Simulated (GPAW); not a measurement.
# 1T-SrBr2 monolayer: work function by functional and basis, part 2 of 2

How far do functional and basis move the work function of 1T-SrBr2 monolayer? Where a layer proves gapped, the work function hangs on where the smearing puts the Fermi level, and the band edges take its place.

GPAW 26.7.0; GPAW, PAW setups; layer in a repeated cell with vacuum, relaxation of atoms and in-plane cell (the session's first sound run).

So far, upper work function (eV): step 3 (the slab's potential, PBE, GPAW) 5.09; step 4 (self-consistent run: xc = "LDA") 5.34; step 5 (self-consistent run: xc = "RPBE") 4.99; step 6 (self-consistent run: xc = "vdW-DF2", GPAW, PAW setups, GPAW) 5.19; step 7 (OptPBE vdW: xc = "optPBE-vdW", GPAW, PAW setups, GPAW) 5.16.

## 8. Self-consistent run: xc = "revPBE"

Level of this step: GPAW, PAW setups; slab in vacuum (GPAW).

The same geometry under revPBE, to see how far the functional moves the levels against the vacuum.

Input file run.py:

```python
import json
import numpy as np
from ase import Atoms
from gpaw import GPAW, PW

slab = Atoms(
    ['Br', 'Sr', 'Br'],
    positions=[
        [2.31036, 1.33389, 8.00000],
        [0.00000, 0.00000, 9.55736],
        [-0.00000, 2.66777, 11.11472]],
    cell=[[4.62072, -0.0, 0.0], [-2.31036, 4.00167, 0.0], [0.0, 0.0, 19.1147]],
    pbc=[True, True, False])

slab.calc = GPAW(mode=PW(400), xc='revPBE', kpts={'size': (9, 9, 1), 'gamma': True},
                 occupations={'name': 'fermi-dirac', 'width': 0.05}, nbands='160%',
                 convergence={'density': 1e-05}, maxiter=200,
                 poissonsolver={'dipolelayer': 'xy'},
                 symmetry={'tolerance': 1e-3}, txt='slab.txt')
result = {}
energy = slab.get_potential_energy()
fermi = slab.calc.get_fermi_level()
v = slab.calc.get_electrostatic_potential().mean((0, 1)) - fermi
n = slab.calc.get_pseudo_density().mean((0, 1))
L = slab.cell[2, 2]
z = np.arange(len(v)) * L / len(v)
low, high = slab.positions[:, 2].min(), slab.positions[:, 2].max()
below, above = np.interp([low - 5.8, high + 5.8], z, v)
slopes = [np.interp(x, z, np.gradient(v, z)) for x in (low - 5.8, high + 5.8)]
eps = np.array([[slab.calc.get_eigenvalues(k, s) for k in range(len(slab.calc.get_ibz_k_points()))]
                for s in range(slab.calc.get_number_of_spins())]) - fermi
top, bottom = eps[eps < 0].max(), eps[eps > 0].min()
dipole = slab.get_dipole_moment()[2]
print(f'energy {energy:.4f} eV, Fermi level {fermi:.4f} eV, dipole {dipole:.5f} e A')
print(f'potential 5.8 A off the faces, from the Fermi level: lower {below:.4f} eV, upper {above:.4f} eV')
print(f'slope of the potential there: lower {slopes[0]:.5f}, upper {slopes[1]:.5f} eV/A')
print(f'nearest levels on the mesh: {top:.4f} and {bottom:.4f} eV')
print('magnetic moment', round(slab.get_magnetic_moment(), 3))
result.update(energy=energy, fermi=fermi, dipole=dipole, below=below, above=above, slopes=slopes, edges=[top, bottom],
              z=z.tolist(), v=v.tolist(), n=n.tolist(), positions=slab.positions.tolist(),
              forces=slab.get_forces(apply_constraint=False).tolist(), moments=slab.get_magnetic_moments().tolist())
json.dump(result, open('result.json', 'w'))
```

Command:

```sh
> OMP_NUM_THREADS=1 OPENBLAS_NUM_THREADS=1 python run.py
```

Log:

```text
energy -10.7770 eV, Fermi level -2.5242 eV, dipole 0.00021 e A
potential 5.8 A off the faces, from the Fermi level: lower 4.9968 eV, upper 4.9945 eV
slope of the potential there: lower 0.00001, upper -0.00001 eV/A
nearest levels on the mesh: -2.4229 and 2.7766 eV
magnetic moment 0.0
```

Elapsed: 32 s, on 1 thread of Arm Neoverse V1, shared host; peak memory 0.24 GiB.

Numbers from this step:

```
levels nearest the Fermi level on the mesh : -2.423, 2.777 eV from the Fermi level
upper work function                        : 4.994 eV
lower work function                        : 4.997 eV
upper ionisation energy                    : 7.417 eV
```

The electrostatic potential energy of an electron (without an applied field's), less the Fermi level, planar mean by z:

| z (Å) | electrostatic potential energy of an electron (without an applied field's), less the Fermi level, planar mean (eV) |
| --- | --- |
| 0 | 5.00 |
| 1 | 5.00 |
| 2 | 5.00 |
| 3 | 5.00 |
| 4 | 5.00 |
| 5 | 4.99 |
| 6 | 4.93 |
| 7 | 3.61 |
| 8 | -7.67 |
| 9 | -4.21 |
| 10 | -5.53 |
| 11 | -7.51 |
| 12 | 3.02 |
| 13 | 4.91 |
| 14 | 4.99 |
| 15 | 4.99 |
| 16 | 4.99 |
| 17 | 4.99 |
| 18 | 4.99 |
| 19 | 5.00 |

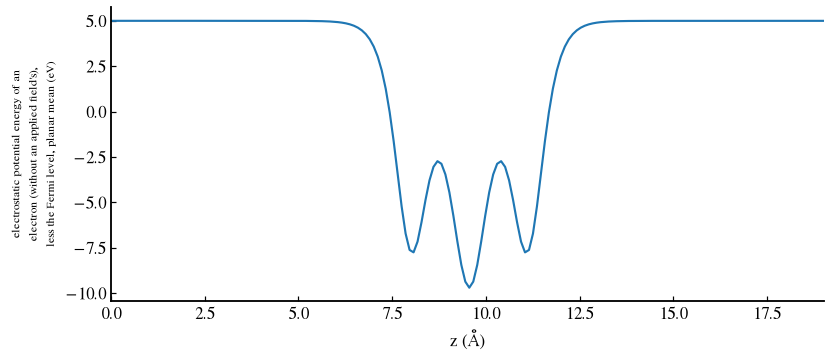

Electrostatic potential energy of an electron (without an applied field's), less the Fermi level, planar mean, plotted against z.

The highest filled level lies 2.42 eV under the Fermi level, so the ionisation energy from the upper face is 4.994 + 2.42 = 7.417 eV, against 7.490 eV in the base run.

## 9. Real-space grid: mode = "fd"

A real-space grid is a second complete basis, so it checks the plane-wave result.

run.py, as its differences from that of step 8:

```diff
@@ -3,3 +3,3 @@
 from ase import Atoms
-from gpaw import GPAW, PW
+from gpaw import GPAW
 
@@ -14,3 +14,3 @@
 
-slab.calc = GPAW(mode=PW(400), xc='revPBE', kpts={'size': (9, 9, 1), 'gamma': True},
+slab.calc = GPAW(mode='fd', h=0.18, xc='PBE', kpts={'size': (9, 9, 1), 'gamma': True},
                  occupations={'name': 'fermi-dirac', 'width': 0.05}, nbands='160%',
```

Log:

```text
energy -11.3114 eV, Fermi level -5.1019 eV, dipole 0.00024 e A
potential 5.8 A off the faces, from the Fermi level: lower 5.1031 eV, upper 5.1007 eV
slope of the potential there: lower -0.00000, upper 0.00000 eV/A
nearest levels on the mesh: -2.3890 and 2.6145 eV
magnetic moment 0.0
```

Elapsed: 93 s, on 1 thread; peak memory 0.61 GiB.

This step gave:

- dipole along the normal: 2.37e-4 e·Å
- levels nearest the Fermi level on the mesh: -2.389, 2.614 eV from the Fermi level
- upper work function: 5.101 eV
- lower work function: 5.103 eV
- upper ionisation energy: 7.490 eV

The highest filled level lies 2.39 eV under the Fermi level, so the ionisation energy from the upper face is 5.101 + 2.39 = 7.490 eV, against 7.490 eV in the base run.

## 10. Atomic orbitals: mode = "lcao"

Atom-centred orbitals end a few angstrom from the surface, which tests how much the density's tail matters.

run.py, as its differences from that of step 9:

```diff
@@ -14,4 +14,4 @@
 
-slab.calc = GPAW(mode='fd', h=0.18, xc='PBE', kpts={'size': (9, 9, 1), 'gamma': True},
-                 occupations={'name': 'fermi-dirac', 'width': 0.05}, nbands='160%',
+slab.calc = GPAW(mode='lcao', basis='dzp', h=0.18, xc='PBE', kpts={'size': (9, 9, 1), 'gamma': True},
+                 occupations={'name': 'fermi-dirac', 'width': 0.05}, nbands='120%',
                  convergence={'density': 1e-05}, maxiter=200,
```

Log:

```text
energy -10.8586 eV, Fermi level -4.9444 eV, dipole 0.00024 e A
potential 5.8 A off the faces, from the Fermi level: lower 4.9456 eV, upper 4.9433 eV
slope of the potential there: lower -0.00000, upper -0.00000 eV/A
nearest levels on the mesh: -2.6231 and 2.4584 eV
magnetic moment 0.0
```

It took 62 s on 1 thread; peak memory 0.36 GiB.

Numbers from this step:

| Property | Result |
| --- | --- |
| levels nearest the Fermi level on the mesh | -2.623, 2.458 eV from the Fermi level |
| upper work function | 4.943 eV |
| lower work function | 4.946 eV |
| upper ionisation energy | 7.566 eV |

Electrostatic potential energy of an electron (without an applied field's), less the Fermi level, planar mean against z:

| z (Å) | electrostatic potential energy of an electron (without an applied field's), less the Fermi level, planar mean (eV) |
| --- | --- |
| 0 | 4.94 |
| 2 | 4.95 |
| 4 | 4.95 |
| 6 | 4.90 |
| 8 | -7.86 |
| 10 | -5.79 |
| 12 | 2.96 |
| 14 | 4.94 |
| 16 | 4.94 |
| 18 | 4.94 |

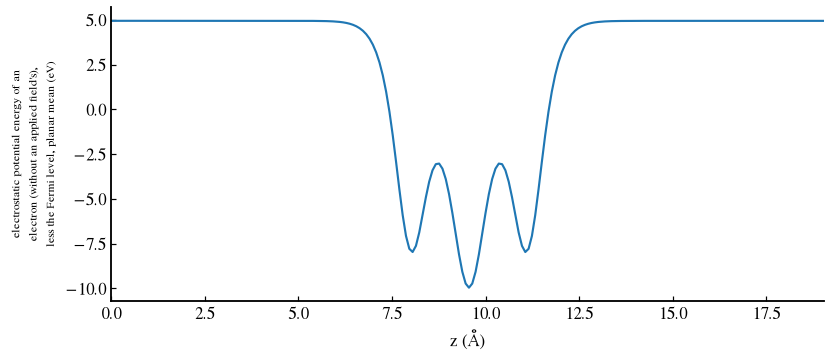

Electrostatic potential energy of an electron (without an applied field's), less the Fermi level, planar mean, plotted against z.

The highest filled level lies 2.62 eV under the Fermi level, so the ionisation energy from the upper face is 4.943 + 2.62 = 7.566 eV, against 7.490 eV in the base run.

## 11. The ladder

Times are for 1 thread of Arm Neoverse V1, shared host. The series side by side:

| no. | run | upper ionisation energy (eV) | time | memory (GiB) |
| --- | --- | --- | --- | --- |
| 1 | pw | 7.490 | 31 s | 0.24 |
| 2 | LDA | 7.682 | 30 s | 0.22 |
| 3 | RPBE | 7.429 | 33 s | 0.24 |
| 4 | vdW DF2 | 7.800 | 44 s | 0.5 |
| 5 | optPBE vdW | 7.682 | 44 s | 0.5 |
| 6 | revPBE | 7.417 | 32 s | 0.24 |
| 7 | fd | 7.490 | 93 s | 0.61 |
| 8 | lcao | 7.566 | 62 s | 0.36 |

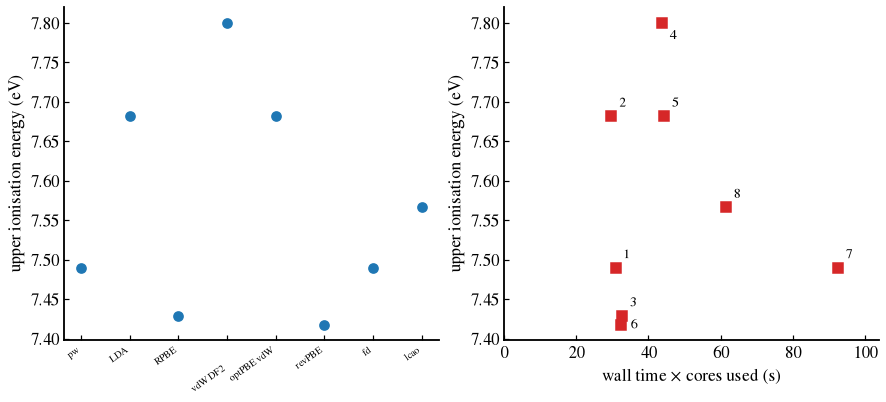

The series as plots; the last panel sets the first result against cost, with the runs numbered as in the table.

## 12. Side by side

Results and costs are gathered.

This step: comparison of work functions, dipole and cost (GPAW 26.7.0).

Ladder, by row:

| step | code | work function, upper (eV) | work function, lower (eV) | dipole (e Å) | wall time (s) | peak memory (GiB) | threads |
| --- | --- | --- | --- | --- | --- | --- | --- |
| pw | GPAW | 5.091 | 5.093 | 2.11e-4 | 30.94 | 0.24 | 1 |
| LDA | GPAW | 5.344 | 5.346 | 2.10e-4 | 29.73 | 0.22 | 1 |
| RPBE | GPAW | 4.986 | 4.988 | 2.11e-4 | 32.71 | 0.24 | 1 |
| vdW-DF2 | GPAW | 5.194 | 5.197 | 2.11e-4 | 43.62 | 0.5 | 1 |
| optPBE-vdW | GPAW | 5.157 | 5.159 | 2.11e-4 | 44.42 | 0.5 | 1 |
| revPBE | GPAW | 4.994 | 4.997 | 2.11e-4 | 32.48 | 0.24 | 1 |
| fd | GPAW | 5.101 | 5.103 | 2.37e-4 | 92.59 | 0.61 | 1 |
| lcao | GPAW | 4.943 | 4.946 | 2.37e-4 | 61.53 | 0.36 | 1 |

## 13. A changed run

One more run, with changed settings.

This step: GPAW, PAW setups; slab in vacuum (GPAW 26.7.0).

run.py, as its differences from that of step 10:

```diff
@@ -3,3 +3,4 @@
 from ase import Atoms
-from gpaw import GPAW
+from gpaw import GPAW, PW
+from gpaw.external import ConstantElectricField
 
@@ -14,6 +15,7 @@
 
-slab.calc = GPAW(mode='lcao', basis='dzp', h=0.18, xc='PBE', kpts={'size': (9, 9, 1), 'gamma': True},
-                 occupations={'name': 'fermi-dirac', 'width': 0.05}, nbands='120%',
-                 convergence={'density': 1e-05}, maxiter=200,
+slab.calc = GPAW(mode=PW(400), xc='PBE', kpts={'size': (9, 9, 1), 'gamma': True},
+                 occupations={'name': 'fermi-dirac', 'width': 0.05}, nbands='160%',
+                 convergence={'density': 1e-05}, maxiter=50,
                  poissonsolver={'dipolelayer': 'xy'},
+                 external=ConstantElectricField(3.0, [0, 0, 1]),
                  symmetry={'tolerance': 1e-3}, txt='slab.txt')
```

Log:

```text
energy -14.2639 eV, Fermi level -7.5689 eV, dipole 2.55383 e A
potential 5.8 A off the faces, from the Fermi level: lower 24.1876 eV, upper 0.8720 eV
slope of the potential there: lower -1.71315, upper 0.02900 eV/A
nearest levels on the mesh: -0.0688 and 0.0448 eV
magnetic moment 0.0
```

Run time: 5.1 min. Hardware: 1 thread; peak memory 0.34 GiB.

The run finished. A setting was moved off its sound value on purpose, so it serves as a test and not as the result.

The fault put into the input: a field far too strong (field = 3.0).

The two runs compared:

| quantity | this run | sound run | difference |
| --- | --- | --- | --- |
| dipole along the normal (e·Å) | 2.5538 | 2.106e-4 | 2.55 |

The two runs differ clearly in the dipole along the normal: 2.55 e·Å against 2.1e-4 e·Å.

## 14. Outcome

```
work function, both faces (Fermi level placed in the gap by the smearing)        : 5.09 eV
ionisation energy from the upper face (highest filled level on the mesh)         : 7.49 eV
electron affinity from the upper face (lowest empty Kohn-Sham level on the mesh) : 2.49 eV
dipole along the normal                                                          : 2.1e-4 e Å
```

**Reading.** With plane waves and PBE the ionisation energy from the upper face is 7.49 eV and the Kohn-Sham electron affinity 2.49 eV. The levels nearest the Fermi level on the mesh lie 5.00 eV apart, so the slab is gapped there: the smearing puts the Fermi level inside the gap, and from either face the ionisation energy is the work function plus 2.4 eV. Both are Kohn-Sham levels on the mesh, and semilocal gaps are too small, so the affinity tends to come out too large and the ionisation energy too small. Work functions of a gapped slab move with the place of the Fermi level in the gap; over the runs without a planted fault the highest filled level on the mesh lies 7.42 (revPBE) to 7.80 eV (vdW-DF2) under the upper vacuum level. The starting lattice was a guess from atomic radii; the relaxation moved it by 9 %. The small printed dipole stands for a step of -2.1 meV from the lower to the upper face, and the probes find -2.3 meV; values this small are near the numerical noise of both. The layer's cell and atoms come from the relaxation; spin-orbit coupling and temperature are left out.

[Logs are printed without paths, hosts, clocks, repeated set-up lines and the standing remarks that a program may print on its own settings, such as how far it seeks lower states.]

[Hosts, paths, dates, database ids (printed as entryN), source tags and the programs' standing remarks are cut or masked in the printed files.]
